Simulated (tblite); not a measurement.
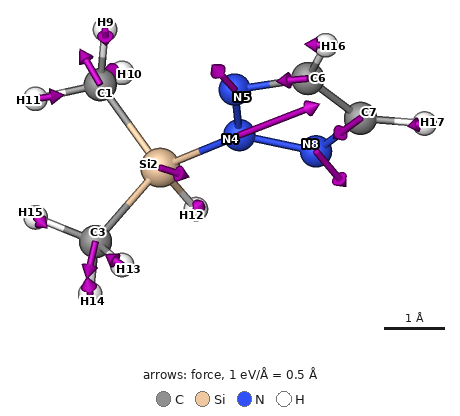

Starting geometry of C4H9N3Si with the computed forces as purple arrows. A ball-and-stick model, seen from a free direction.

All numbers below come from GFN2-xTB geometry optimisation, gas phase in tblite 0.8.0. 

What follows when this structure is relaxed?

It isn't relaxed: the largest force vector, on N4, is 3.39 eV/Å. The final displacements have little in common with the starting forces (cosine between the two patterns 0.20). Over 131 geometry steps the energy falls by 15.2 kcal/mol. H15 moves most after the best rigid fit: 1.08 Å. By element the largest moves are H 1.08 Å, N 0.26 Å, C 0.26 Å, Si 0.17 Å. Some distances before and after: C1–H10 1.122 → 1.086 Å, Si2–H12 1.495 → 1.463 Å, C1–Si2 1.864 → 1.896 Å, N5–C6 1.346 → 1.319 Å. Bond angles that change, for instance: C1–Si2–H12 105.8° → 114.8°, C1–Si2–N4 113.4° → 105.8°, N5–C6–H16 129.4° → 122.1°. Among other motions, torsion angles change about Si2–C3 by about 50°, C1–Si2 by about 35°.

The GFN2-xTB geometry optimisation behind this (17 atoms in its input) took 0.95 s of wall time on one thread of Arm Neoverse V1, with a peak memory of 0.18 GiB. The host was shared with other jobs.
